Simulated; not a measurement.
# States layer by layer in three layers of puckered SnS

The density of states of three layers of puckered SnS, projected onto the atoms of each layer (PBE-D3(BJ), 10 × 12 k-points in the plane). Symbols along the top name the layers, the dashed line is the valence edge. The brightest or darkest 1 % of values share one colour.

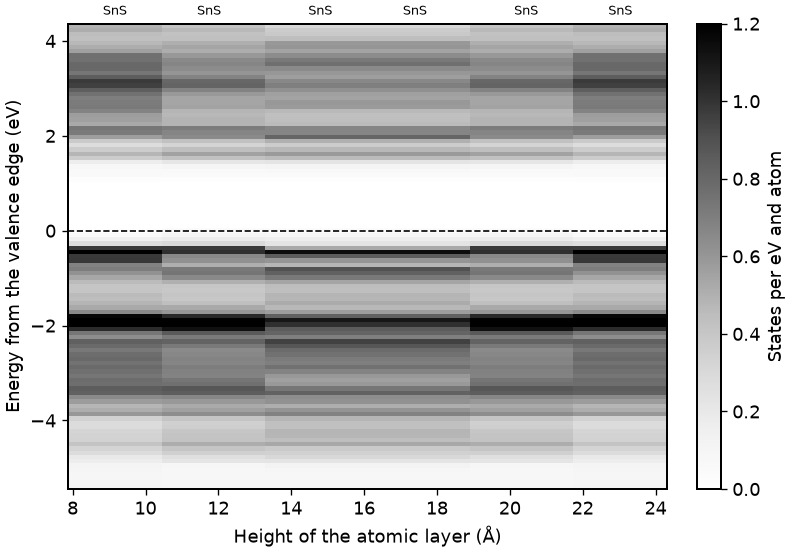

On this mesh of k-points the gap is 1.00 eV, and no layer has states in it. Only some of the empty bands were computed, so the map stops below the last of them and may lack states near its top. Spin–orbit coupling is left out. The sheet is a model: the run doesn't tell whether it can be made.

Measured cost: 85 s on 4 threads of AMD EPYC 7R43 (Zen 3), shared host (SCF, bands and DOS, PBE-D3(BJ), SnS, 12 atoms, k-mesh 10×12×1, cutoff 420 eV).
